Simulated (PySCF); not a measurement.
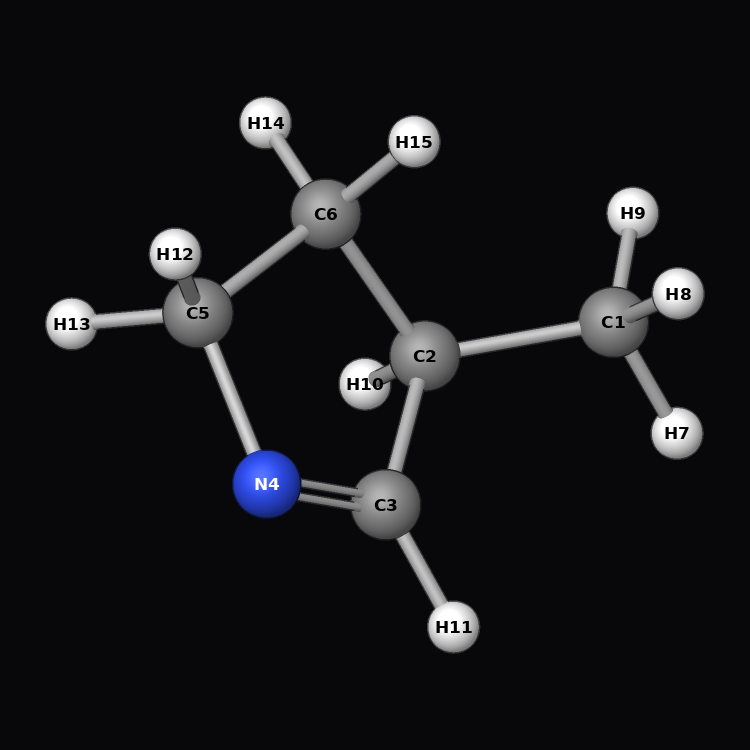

The questions are on isotropic NMR shieldings of the C atoms. The computed structure is the end point of a PBE0-D3(BJ)/def2-SVP optimisation. No frequency run is at hand to confirm it as a minimum. Properties computed with GIAO PBE0/pcSseg-1 NMR shielding, non-relativistic, IEF-PCM tetrahydrofuran (PySCF 2.14.0).

Give the isotropic NMR shieldings of the C atoms atom by atom.

```csv
atom,σ (ppm)
C1,166.6
C2,137.7
C3,3.1
C5,120.3
C6,151.3
```

The PBE0/pcSseg-1 NMR shielding run behind this (15 atoms in its input) needed 38 s on one thread (processor not recorded).
